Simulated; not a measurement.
**Angle-resolved view of PtSe2 on SnS2**

Aim: the bands of PtSe2 on SnS2, sorted by sheet, and how their edges line up.

Calculated with an electronic-structure code; DFT, PBEsol, plane-wave PAW, default files, scalar-relativistic, in the first sound run; inputs show where later runs differ.

## 1. Set-up

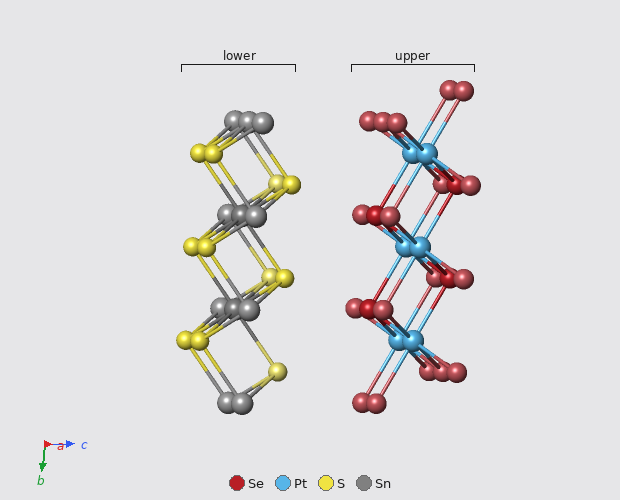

The cell as given, from the side, with the c axis across the page (selenium red, platinum blue, sulfur yellow, tin grey). 1×2×1 cells are drawn. Some periodic images of atoms are drawn too.

The cell holds 6 atoms: 2 Se, 1 Pt, 2 S and 1 Sn. Its edges and angles: a = 3.700 Å, b = 3.700 Å, c = 22.603 Å, α = 90.0°, β = 90.0°, γ = 120.0°. It derives from PtSe2 and SnS2. How the cell was made: stack; lower: SnS2; upper: PtSe2; cells lower: 1; cells upper: 1; strain percent: 0.65. Regions: upper, 3 atoms (2 Se and 1 Pt); lower, 3 atoms (2 S and 1 Sn). Vacuum lies along c.

## 2. Relaxing the atoms

The cut or typed positions aren't at rest, and spectra shift with geometry, so the relaxation comes first. A dipole correction cancels the field between unlike faces. A dispersion term is on, which sets the spacing of the sheets.

File input.yaml:

```yaml
crystal:
  lattice:
    - [3.69992344, 0.0, 0.0]
    - [-1.84996172, 3.2042276911, 0.0]
    - [0.0, 0.0, 22.6030643076]
  atoms:
    - { symbol: Se, position: [0.666666667, 0.333333334, 0.690307478] }
    - { symbol: Pt, position: [0.0, 0.0, 0.634319493] }
    - { symbol: Se, position: [0.333333333, 0.666666666, 0.578331509] }
    - { symbol: S, position: [0.666666667, 0.333333333, 0.438969874] }
    - { symbol: Sn, position: [0.333333333, 0.666666667, 0.374338898] }
    - { symbol: S, position: [0.0, 0.0, 0.309692522] }
kpoints:
  mp_grid: { grid: [12, 12, 1] }
scf:
  occupations: { method: fermi_dirac, width: 0.02 }
  n_extra_bands: 8
hamiltonian:
  xc: pbesol
  pseudopotentials: { kind: paw }
  dispersion: d3bj
output:
  forces: true
  write_potential: true
  volumetric_format: []
efield:
  axis: 3
  dipole_correction: true
relax:
  f_tol: 0.03
  max_steps: 45
```

Run with:

```console
$ dft run input.yaml --threads 4 --pin off --max-ram 12288MiB --backend cpu --events-out ev --progress --plain --runs-dir out
```

Numbers of over 12 decimals in the logs are rounded to 6 here.

Log:

```text
scf.n_extra_bands = 8 over 38 filled bands (N_el = 76.0): the run solves 46 bands
Engine: dft, aarch64-unknown-linux-gnu
Pseudopotentials: kind: paw
Pseudopotential: Se, paw, valence charge 16, recommended cutoff 420 eV (normal), Se.paw
Pseudopotential: Pt, paw, valence charge 18, recommended cutoff 420 eV (normal), Pt.paw
Pseudopotential: S, paw, valence charge 6, recommended cutoff 420 eV (normal), S.paw
Pseudopotential: Sn, paw, valence charge 14, recommended cutoff 420 eV (normal), Sn.paw
Functional definition: PBEsol
  exchange = pbesol_x
  correlation = pbesol_c
Crystal: 6 atoms, lattice volume = 267.968 Å³
Basis set: ecut = 420 eV, 5235 PW (Γ), exchange–correlation on 50×50×320 points (8 copies of the dense FFT grid, shifted against one another)
Bands: 46, of which v1, the nominal top of the filled ones, is band 38 counted from 1 (37 counted from 0)
Symmetry: 6 space group operations
Space group: P3m1 (ITA 156), of the structure as read, at distance tolerance 6.4e-5 Å
k-points: 19 of 144 (time reversal used)
Non-local potential: Se, projectors of the file, l = 0: 2, l = 1: 2, l = 2: 3, l = 3: 1
Non-local potential: Pt, projectors of the file, l = 0: 3, l = 1: 2, l = 2: 2, l = 3: 1
Non-local potential: S, projectors of the file, l = 0: 2, l = 1: 2, l = 2: 2
Non-local potential: Sn, projectors of the file, l = 0: 2, l = 1: 2, l = 2: 2, l = 3: 2
PAW form: soft (Blöchl's): semilocal exchange-correlation on the pseudo side does not see the compensation charge
PAW frozen core: Se, regenerated for the run's functional, and the local potential with it (the file was generated under x = pbe(κ = 0.804, μ = 0.219515), c = pbe(β = 0.066725))
PAW frozen core: Pt, regenerated for the run's functional, and the local potential with it (the file was generated under x = pbe(κ = 0.804, μ = 0.219515), c = pbe(β = 0.066725))
PAW frozen core: S, regenerated for the run's functional, and the local potential with it (the file was generated under x = pbe(κ = 0.804, μ = 0.219515), c = pbe(β = 0.066725))
PAW frozen core: Sn, regenerated for the run's functional, and the local potential with it (the file was generated under x = pbe(κ = 0.804, μ = 0.219515), c = pbe(β = 0.066725))
PAW one-centre angular grid: Se, 590 points (default); XC on 64 Gauss nodes
PAW one-centre angular grid: Pt, 590 points (default); XC on 64 Gauss nodes
PAW one-centre angular grid: S, 110 points (default); XC on 64 Gauss nodes
PAW one-centre angular grid: Sn, 590 points (default); XC on 64 Gauss nodes
Initial density: superposition of atomic densities (neutral atoms: chi_scale 0, normalization atom), corrected by the library's trained network
Initial wavefunctions: pseudopotential atomic-orbital guess
Functional: x = pbesol(κ = 0.804, μ = 0.123457), c = pbesol(β = 0.046)
SCF iter   1: F=—  HF=-30955.758903 eV  |F-HF|=—  |Δ(HF+E_count)|=         —  Δρ=3.41e-3  dr2=1.19e-1  ethr=1.77e-3  p=0.046 e·Å  D=3.09e-2 V/Å  ΔV_dip=-0.70 eV  dr2_dipole=3.63e-2  V_vac-E_F(+/−)=5.05/5.75 eV  ⟨swp⟩=10.3  Hψ=4040  notcnv=0  defer=2
efield: sawtooth ramp at fractional position 0.9500 (placed from the atoms, in the widest stretch of the axis that holds none; the zero of the levels goes with the place), width 0.1000; the density the first Hamiltonian is built on has a dipole p = 0.046 e·Å; the dipole correction subtracts the counter field D = 3.09e-2 V/Å, which shifts the + side's vacuum level by -0.70 eV against the − side's; the planar-averaged density in the ramp window peaks in size at 4.0e-5 e/Å³
preconditioner: auto → Resta (q_TF=auto, 2.211 Å⁻¹)  ε∞=2.5  [insulator: Δε(μ)=1.004 eV  Ē_g=12.705 eV  σ=0.020 eV  W_gap=1.00  n_scr=56 (ndim 8)  ℏωp=15.7 eV  f_vac=0.493  D(μ)=0.00/eV (n_scr^D=0)  ε∞_Penn≈2.5  vacuum switching on, ρ_ref=1.2e-2 e/Å³]
SCF iter   2: F=—  HF=-30955.737028 eV  |F-HF|=—  |Δ(HF+E_count)|=   2.19e-2  Δρ=2.78e-3  dr2=1.21e-1  ethr=1.56e-4  p=-0.021 e·Å  D=-1.40e-2 V/Å  ΔV_dip=0.32 eV  dr2_dipole=3.20e-2  V_vac-E_F(+/−)=5.69/5.37 eV  ⟨swp⟩=3.0  Hψ=1447  notcnv=0  defer=64
SCF iter   3: F=—  HF=-30955.727346 eV  |F-HF|=—  |Δ(HF+E_count)|=   9.68e-3  Δρ=1.43e-3  dr2=3.91e-2  ethr=1.56e-4  p=0.018 e·Å  D=1.20e-2 V/Å  ΔV_dip=-0.27 eV  dr2_dipole=1.38e-2  V_vac-E_F(+/−)=5.30/5.57 eV  ⟨swp⟩=2.6  Hψ=1156  notcnv=0  defer=65
SCF iter   4: F=—  HF=-30955.722906 eV  |F-HF|=—  |Δ(HF+E_count)|=   4.44e-3  Δρ=6.69e-4  dr2=6.07e-3  ethr=5.14e-5  p=0.007 e·Å  D=4.88e-3 V/Å  ΔV_dip=-0.11 eV  dr2_dipole=3.04e-3  V_vac-E_F(+/−)=5.42/5.53 eV  ⟨swp⟩=2.2  Hψ=1050  notcnv=0  defer=66
SCF iter   5: F=—  HF=-30955.722127 eV  |F-HF|=—  |Δ(HF+E_count)|=   7.79e-4  Δρ=3.33e-4  dr2=1.51e-3  ethr=7.99e-6  p=-0.003 e·Å  D=-1.98e-3 V/Å  ΔV_dip=0.04 eV  dr2_dipole=2.07e-8  V_vac-E_F(+/−)=5.50/5.46 eV  ⟨swp⟩=2.1  Hψ=1117  notcnv=0  defer=66
SCF iter   6: F=—  HF=-30955.722004 eV  |F-HF|=—  |Δ(HF+E_count)|=   1.23e-4  Δρ=9.72e-5  dr2=2.47e-5  ethr=1.99e-6  p=-0.003 e·Å  D=-2.08e-3 V/Å  ΔV_dip=0.05 eV  dr2_dipole=5.01e-8  V_vac-E_F(+/−)=5.52/5.47 eV  ⟨swp⟩=2.0  Hψ=1042  notcnv=0  defer=64
SCF iter   7: F=-30955.722017 eV  HF=-30955.722016 eV  |F-HF|=1.16e-6  |Δ(HF+E_count)|=   1.20e-5  Δρ=3.05e-5  dr2=2.02e-6  ethr=2.96e-8  p=-0.003 e·Å  D=-1.97e-3 V/Å  ΔV_dip=0.04 eV  dr2_dipole=4.96e-8  V_vac-E_F(+/−)=5.52/5.47 eV  ⟨swp⟩=12.8  Hψ=8294  notcnv=0
SCF 1 converged in 7 iterations: F = -30955.722017 eV  dr2 = 2.02e-6
  greatest PAW one-centre occupation: 1.000 electrons in one spin orbital (limit 2), on the Pt atom at site 1 (counted from 0), in its partial waves of l = 0
relax step   1: F+E_penalty+E_count = -30955.72201694 eV  Δ(F+E_penalty+E_count) = +0.000e0 eV  max|allowed force component| = 3.913e-1 eV/Å  Δτ_max = 0.0000 Å  (7 SCF iters, dr2 threshold 2.25e-5 eV, accepted)
Initial density: handed on by an earlier stage of this run
Initial wavefunctions: those handed on with the density
iter 1 solved again at ethr=2.13e-4 eV; its pass at ethr=3.10e-3 eV (dr2=1.62e-1 eV) is discarded
SCF iter   1: F=—  HF=-30955.804598 eV  |F-HF|=—  |Δ(HF+E_count)|=         —  Δρ=1.47e-2  dr2=1.63e-1  ethr=2.13e-4  p=-0.003 e·Å  D=-1.96e-3 V/Å  ΔV_dip=0.04 eV  dr2_dipole=2.18e-3  V_vac-E_F(+/−)=5.50/5.46 eV  ⟨swp⟩=2.0  Hψ=3673  notcnv=0  defer=47
[...]
SCF iter   3: F=—  HF=-30955.822284 eV  |F-HF|=—  |Δ(HF+E_count)|=   9.19e-3  Δρ=2.78e-3  dr2=8.09e-2  ethr=1.08e-4  p=0.010 e·Å  D=6.50e-3 V/Å  ΔV_dip=-0.15 eV  dr2_dipole=9.66e-3  V_vac-E_F(+/−)=5.27/5.42 eV  ⟨swp⟩=3.0  Hψ=1694  notcnv=0  defer=56
SCF iter   4: F=—  HF=-30955.811882 eV  |F-HF|=—  |Δ(HF+E_count)|=   1.04e-2  Δρ=1.17e-3  dr2=6.20e-3  ethr=1.06e-4  p=-0.002 e·Å  D=-1.18e-3 V/Å  ΔV_dip=0.03 eV  dr2_dipole=3.08e-4  V_vac-E_F(+/−)=5.45/5.42 eV  ⟨swp⟩=2.0  Hψ=1049  notcnv=0  defer=56
SCF iter   5: F=—  HF=-30955.810135 eV  |F-HF|=—  |Δ(HF+E_count)|=   1.75e-3  Δρ=3.17e-4  dr2=4.85e-4  ethr=8.16e-6  p=-0.003 e·Å  D=-1.96e-3 V/Å  ΔV_dip=0.04 eV  dr2_dipole=3.28e-5  V_vac-E_F(+/−)=5.44/5.40 eV  ⟨swp⟩=2.0  Hψ=1267  notcnv=0  defer=56
SCF iter   6: F=—  HF=-30955.809991 eV  |F-HF|=—  |Δ(HF+E_count)|=   1.44e-4  Δρ=7.10e-5  dr2=2.09e-5  ethr=6.39e-7  p=-0.004 e·Å  D=-2.44e-3 V/Å  ΔV_dip=0.06 eV  dr2_dipole=1.11e-9  V_vac-E_F(+/−)=5.45/5.40 eV  ⟨swp⟩=2.1  Hψ=1490  notcnv=0  defer=56
SCF iter   7: F=-30955.809983 eV  HF=-30955.809984 eV  |F-HF|=5.52e-7  |Δ(HF+E_count)|=   6.90e-6  Δρ=1.57e-5  dr2=1.01e-6  ethr=9.27e-9  p=-0.004 e·Å  D=-2.40e-3 V/Å  ΔV_dip=0.05 eV  dr2_dipole=6.99e-10  V_vac-E_F(+/−)=5.45/5.40 eV  ⟨swp⟩=12.2  Hψ=8277  notcnv=0
SCF 3 converged in 7 iterations: F = -30955.809983 eV  dr2 = 1.01e-6
relax step   3: F+E_penalty+E_count = -30955.80998311 eV  Δ(F+E_penalty+E_count) = -3.830e-2 eV  max|allowed force component| = 1.627e-1 eV/Å  Δτ_max = 0.1939 Å  (7 SCF iters, dr2 threshold 7.04e-6 eV, accepted)
[...]
relax step   4: F+E_penalty+E_count = -30955.81173720 eV  Δ(F+E_penalty+E_count) = -1.754e-3 eV  max|allowed force component| = 5.787e-2 eV/Å  Δτ_max = 0.0242 Å  (5 SCF iters, dr2 threshold 6.22e-6 eV, accepted)
SCF iter   1: F=—  HF=-30955.811832 eV  |F-HF|=—  |Δ(HF+E_count)|=         —  Δρ=1.30e-4  dr2=5.34e-5  ethr=7.16e-7  p=-0.004 e·Å  D=-2.72e-3 V/Å  ΔV_dip=0.06 eV  dr2_dipole=7.89e-6  V_vac-E_F(+/−)=5.43/5.37 eV  ⟨swp⟩=2.7  Hψ=1656  notcnv=0  defer=56
efield: sawtooth ramp at fractional position 0.9500 (handed on by an earlier solve), width 0.1000; the density the first Hamiltonian is built on has a dipole p = -0.004 e·Å; the dipole correction subtracts the counter field D = -2.72e-3 V/Å, which shifts the + side's vacuum level by +0.06 eV against the − side's; the planar-averaged density in the ramp window peaks in size at 5.9e-6 e/Å³
preconditioner: auto → LDOS  [metal: Δε(μ)=0.048 eV  Ē_g=12.701 eV  σ=0.020 eV  W_gap=0.49  n_scr=56 (ndim 8)  ℏωp=15.7 eV  f_vac=0.517  D(μ)=1.19/eV (n_scr^D=6)  β→1.0]
SCF iter   2: F=—  HF=-30955.811872 eV  |F-HF|=—  |Δ(HF+E_count)|=   3.97e-5  Δρ=5.50e-5  dr2=3.40e-5  ethr=7.03e-8  p=-0.004 e·Å  D=-2.59e-3 V/Å  ΔV_dip=0.06 eV  dr2_dipole=2.32e-6  V_vac-E_F(+/−)=5.43/5.37 eV  ⟨swp⟩=2.0  Hψ=1357  notcnv=0  defer=56
SCF iter   3: F=—  HF=-30955.811870 eV  |F-HF|=—  |Δ(HF+E_count)|=   1.25e-6  Δρ=3.84e-5  dr2=2.27e-5  ethr=4.48e-8  p=-0.004 e·Å  D=-2.40e-3 V/Å  ΔV_dip=0.05 eV  dr2_dipole=1.72e-6  V_vac-E_F(+/−)=5.42/5.37 eV  ⟨swp⟩=2.0  Hψ=1103  notcnv=0  defer=56
SCF iter   4: F=—  HF=-30955.811868 eV  |F-HF|=—  |Δ(HF+E_count)|=   2.39e-6  Δρ=1.37e-5  dr2=2.75e-6  ethr=2.99e-8  p=-0.004 e·Å  D=-2.51e-3 V/Å  ΔV_dip=0.06 eV  dr2_dipole=4.41e-8  V_vac-E_F(+/−)=5.43/5.37 eV  ⟨swp⟩=2.0  Hψ=877  notcnv=0  defer=56
SCF iter   5: F=—  HF=-30955.811868 eV  |F-HF|=—  |Δ(HF+E_count)|=   3.02e-7  Δρ=3.66e-6  dr2=1.64e-7  ethr=3.61e-9  p=-0.004 e·Å  D=-2.51e-3 V/Å  ΔV_dip=0.06 eV  dr2_dipole=5.90e-10  V_vac-E_F(+/−)=5.43/5.37 eV  ⟨swp⟩=2.0  Hψ=1067  notcnv=0  defer=56
SCF iter   6: F=-30955.811868 eV  HF=-30955.811868 eV  |F-HF|=4.61e-9  |Δ(HF+E_count)|=   2.31e-8  Δρ=6.73e-7  dr2=7.10e-9  ethr=1.32e-10  p=-0.004 e·Å  D=-2.52e-3 V/Å  ΔV_dip=0.06 eV  dr2_dipole=1.36e-11  V_vac-E_F(+/−)=5.43/5.37 eV  ⟨swp⟩=10.3  Hψ=5894  notcnv=0
SCF 5 converged in 6 iterations: F = -30955.811868 eV  dr2 = 7.10e-9
relax step   5: F+E_penalty+E_count = -30955.81186775 eV  Δ(F+E_penalty+E_count) = -1.306e-4 eV  max|allowed force component| = 1.733e-2 eV/Å  Δτ_max = 0.0036 Å  (6 SCF iters, accepted)
NSCF: frozen V_eff on 19 k-points
the band table was solved once a step of the walk had ended and its energy, with any forces and stress, was formed, with the checks that follow a solve (4610 applications of the Hamiltonian). They found nothing against the state; the energy, forces and stress were not computed again (output.eigenvalues in the input reference)
WARN: The output density's exchange-correlation potential varies sharply where the density is thin. Do not read a vacuum level from v_tot or v_xc, or from such a field of the output density. On a cell that repeats whose density bears no net charge and no dipole along the vacuum's axis use v_es (v_loc + v_h of the components); under efield.dipole_correction with no amplitude use v_es + v_field, which holds any externa [...]
SCF converged after 6 iterations
Free energy (F): -30955.811868 eV
Harris-Foulkes:  -30955.811868 eV  (|F-HF|=4.61e-9)
Internal energy: -30955.810311 eV  (E = F + TS)
E sigma→0 (E₀):  -30955.811090 eV
Entropy (-TS):   -0.001556 eV (-0.259 meV/atom)
Fermi energy:    1.979148 eV
Dipole field:    D = -0.002513 V/Å  (p = -0.003722 e·Å, saw-weighted, corrected)
Work function:   Φ+ = 5.4272 eV   Φ− = 5.3704 eV
Levels:          The Fermi level and band energies are counted from a zero that moves with the ramp; work functions are not
--- Per-component energies (eV) ---
  E_band       = -1755.801548
  E_kinetic    = 1275.791755
  E_local      = -67195.123348  (includes V_loc(G=0)·N_el)
  E_nonlocal   = -952.386727
  E_hartree    = 33057.919172
  E_xc         = -1036.786897
  E_vxc        = -768.502481  (∫ρ·V_xc dr)
  E_paw        = -18292.447906  (= ΣΔE_a)
  E_vpaw       = -231.607479  (= ΣTr[D̂ρ^β])
  E_aug_tail   = -0.000982  (compensation charges beyond the density's cutoff)
  E_efield     = 0.000005  (sawtooth field / dipole correction)
  E_vefield    = 0.176149  (∫n·V_field dr)
  E_ewald      = 22186.195186
  E_disp       = -1.683189  (pairwise vdW)
  E_core_change = 2.712620  (= ΣΔE_core)
  E_smearing   = -0.001556  (= −TS)
  E_closure    = 0.000000  (closes the sum)
  Σ components = -30955.811868   (vs F -30955.811868, Δ=0.00e0)
--- Forces (eV/Å), atoms counted from 1 ---
  atom   1  Se    -0.00000000    -0.00000000     0.01259848
  atom   2  Pt     0.00000000     0.00000000    -0.01732954
  atom   3  Se    -0.00000000     0.00000000     0.00469385
  atom   4  S      0.00000000    -0.00000000     0.00052176
  atom   5  Sn     0.00000000     0.00000000     0.00313071
  atom   6  S      0.00000000     0.00000000    -0.00361714
  max |Σ_I F_I| component: 1.88e-6 eV/Å
--- Band table (eV; the first three rows and the last of 19) ---
  k-point 0: bands = [... 34 lower, 0.4759, 1.3535, 1.5827, 1.5827, 3.1794, 4.0826, 4.6852, 4.6852, ... 4 higher]
  k-point 1: bands = [... 34 lower, 0.3550, 1.4003, 1.5899, 1.7427, 3.3392, 4.1872, 4.4825, 4.5623, ... 4 higher]
  k-point 2: bands = [... 34 lower, 0.3813, 1.4028, 1.5225, 1.9188, 3.1218, 3.6177, 4.3430, 5.0866, ... 4 higher]
  k-point 18: bands = [... 34 lower, -0.3004, 0.0316, 0.5820, 0.6919, 3.0057, 3.6832, 3.7784, 6.4465, ... 4 higher]
--- Relaxed structure (5 steps of the walk, 5 accepted, 0 SCFs on fresh bases) ---
  F+E_penalty+E_count = -30955.81186775 eV   max|allowed force component| = 1.733e-2 eV/Å
  atoms:
    - { symbol: Se, position: [0.666667, 0.333333, 0.677046] }
    - { symbol: Pt, position: [0, 0, 0.619480] }
    - { symbol: Se, position: [0.333333, 0.666667, 0.563249] }
    - { symbol: S, position: [0.666667, 0.333333, 0.453067] }
    - { symbol: Sn, position: [0.333333, 0.666667, 0.388507] }
    - { symbol: S, position: [0, 0, 0.324611] }
```

Elapsed: 24 s, on 4 threads of Arm Neoverse V2, shared host; peak memory 0.53 GiB.

The steps of the relaxation:

| step | energy less that of the first step (eV) | largest force component (eV/Å) |
| --- | --- | --- |
| 1 | 0.0000 | 0.3913 |
| 2 | -0.0497 | 0.3357 |
| 3 | -0.0880 | 0.1627 |
| 4 | -0.0897 | 0.0579 |
| 5 | -0.0899 | 0.0173 |

The run keeps the 6 symmetry operations that it works with, so distortions that break them were not tested.

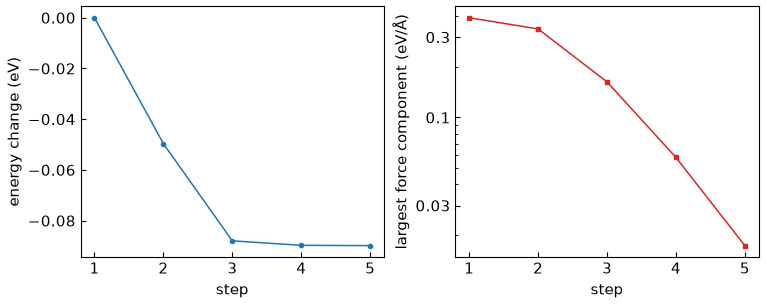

Energy and largest force along the relaxation.

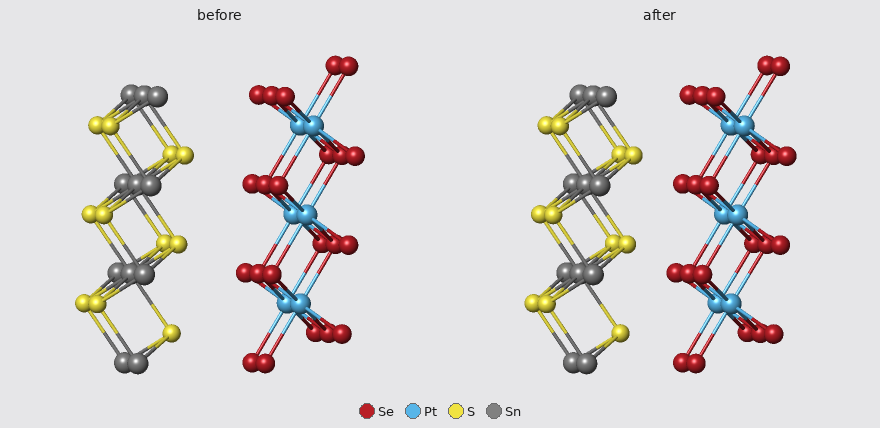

The structure before and after the relaxation, drawn at the same scale.

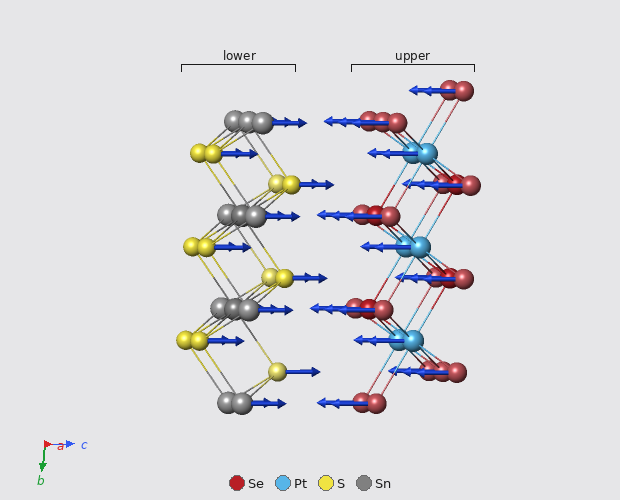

Displacements in the relaxation, exaggerated; the longest in the cell stands for 0.34 Å. 1×2×1 cells are drawn. Some periodic images of atoms are drawn too.

The atoms that moved most (Å):

| atom | dx | dy | dz | length |
| --- | --- | --- | --- | --- |
| Se3 | 0.000 | 0.000 | -0.341 | 0.341 |
| S6 | 0.000 | 0.000 | 0.337 | 0.337 |
| Pt2 | 0.000 | 0.000 | -0.335 | 0.335 |
| Sn5 | 0.000 | 0.000 | 0.320 | 0.320 |
| S4 | 0.000 | 0.000 | 0.319 | 0.319 |
| Se1 | 0.000 | 0.000 | -0.300 | 0.300 |

Final coordinates:

```cif
data_structure
_symmetry_space_group_name_H-M 'P 1'
_symmetry_Int_Tables_number 1
_cell_length_a 3.6999
_cell_length_b 3.6999
_cell_length_c 22.6031
_cell_angle_alpha 90.000
_cell_angle_beta 90.000
_cell_angle_gamma 120.000
_cell_volume 267.97
loop_
_atom_site_label
_atom_site_type_symbol
_atom_site_fract_x
_atom_site_fract_y
_atom_site_fract_z
_atom_site_occupancy
Se1 Se 0.66667 0.33333 0.67705 1
Pt2 Pt 0.00000 0.00000 0.61948 1
Se3 Se 0.33333 0.66667 0.56325 1
S4 S 0.66667 0.33333 0.45307 1
Sn5 Sn 0.33333 0.66667 0.38851 1
S6 S 0.00000 0.00000 0.32461 1
```

This step gave:

```yaml
free_energy: -30955.8119 eV
energy_at_zero_smearing: -30955.8111 eV
smearing_term_ts: 0.001556 eV
fermi_energy: 1.979 eV
symmetry_operations: 6
work_function_upper_face: 5.427 eV
work_function_lower_face: 5.370 eV
```

The relaxation ends 15 meV an atom lower, with a largest force component of 0.017 eV/Å.

(Continued in part 2 of 4.)

[Logs are printed without paths, hosts, clocks, repeated set-up lines and the standing remarks that a program may print on its own settings, such as how far it seeks lower states.]

[Hosts, paths, dates, database ids (printed as entryN), source tags and the programs' standing remarks are cut or masked in the printed files.]

[Maps of the electrostatic potential energy from the program leave out the sawtooth potential of an applied field or a dipole correction, so their vacuum need not be flat; work functions include it.]
